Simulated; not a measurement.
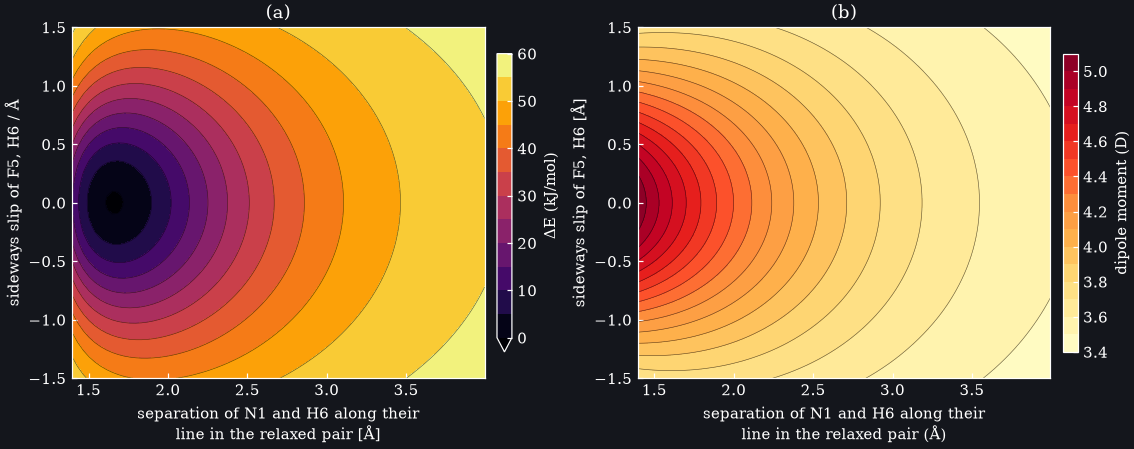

The pair H₃N···FH. First axis: separation of N1 and H6 along their line in the relaxed pair. Second axis: sideways slip of F5, H6. Nothing is relaxed (both partners rigid). Grid: 13 × 13 points. Points are written as (first, second). Energies: kJ/mol, counted from the lowest grid point. Level of theory: RKS B3LYP-D4/def2-TZVPD.

Panel (a) is the energy; panel (b) is the computed dipole moment, in D.

The picture shows filled contours. Between grid points the surface is interpolated.

Q: How does the dipole moment vary over the map, and what is it at the lowest grid point?

A: Leaving out the highest fifth of the energies, it runs from 3.57 D at (3.696 Å, 0.00 Å) to 5.07 D at (1.394 Å, 0.00 Å). At the lowest grid point, (1.606 Å, 0.00 Å), it is 4.81 D.

| second ↓, first → | 1.394 | 1.475 | 1.606 | 1.768 | 1.953 | 2.158 | 2.380 | 2.617 | 2.868 | 3.132 | 3.409 | 3.696 | 3.994 |
| --- | --- | --- | --- | --- | --- | --- | --- | --- | --- | --- | --- | --- | --- |
| 1.50 | 3.76 | 3.77 | 3.77 | 3.76 | 3.75 | 3.72 | 3.68 | 3.64 | 3.59 | 3.55 | 3.52 | 3.49 | 3.46 |
| 1.25 | 3.98 | 3.97 | 3.96 | 3.93 | 3.88 | 3.83 | 3.77 | 3.71 | 3.65 | 3.59 | 3.55 | 3.51 | 3.48 |
| 1.00 | 4.24 | 4.22 | 4.17 | 4.11 | 4.04 | 3.95 | 3.86 | 3.78 | 3.70 | 3.63 | 3.57 | 3.53 | 3.49 |
| 0.75 | 4.53 | 4.48 | 4.40 | 4.30 | 4.19 | 4.07 | 3.96 | 3.85 | 3.75 | 3.67 | 3.60 | 3.54 | 3.50 |
| 0.50 | 4.80 | 4.73 | 4.61 | 4.47 | 4.32 | 4.17 | 4.03 | 3.90 | 3.79 | 3.69 | 3.62 | 3.56 | 3.51 |
| 0.25 | 5.00 | 4.90 | 4.76 | 4.59 | 4.41 | 4.24 | 4.08 | 3.94 | 3.81 | 3.71 | 3.63 | 3.57 | 3.52 |
| 0.00 | 5.07 | 4.97 | 4.81 | 4.63 | 4.44 | 4.26 | 4.10 | 3.95 | 3.82 | 3.72 | 3.63 | 3.57 | 3.52 |
| −0.25 | 5.00 | 4.90 | 4.75 | 4.58 | 4.41 | 4.24 | 4.08 | 3.94 | 3.81 | 3.71 | 3.63 | 3.57 | 3.52 |
| −0.50 | 4.80 | 4.72 | 4.61 | 4.47 | 4.32 | 4.17 | 4.03 | 3.90 | 3.79 | 3.69 | 3.62 | 3.56 | 3.51 |
| −0.75 | 4.52 | 4.47 | 4.39 | 4.30 | 4.19 | 4.07 | 3.95 | 3.85 | 3.75 | 3.67 | 3.60 | 3.54 | 3.50 |
| −1.00 | 4.22 | 4.20 | 4.16 | 4.10 | 4.03 | 3.95 | 3.86 | 3.78 | 3.70 | 3.63 | 3.57 | 3.53 | 3.49 |
| −1.25 | 3.95 | 3.95 | 3.94 | 3.92 | 3.88 | 3.83 | 3.77 | 3.71 | 3.65 | 3.59 | 3.55 | 3.51 | 3.48 |
| −1.50 | 3.74 | 3.75 | 3.76 | 3.75 | 3.74 | 3.71 | 3.68 | 3.64 | 3.59 | 3.55 | 3.52 | 3.49 | 3.46 |

The run behind this (6 atoms in its input) took 6.6 min on one thread of AMD EPYC 7R43 (Zen 3). Command: `dft run input.yaml --threads 1 --pin off --max-ram 2560MiB --backend cpu --events-out ev --progress --plain --runs-dir out`. The host was shared, so the time is rough. The program was a development build.
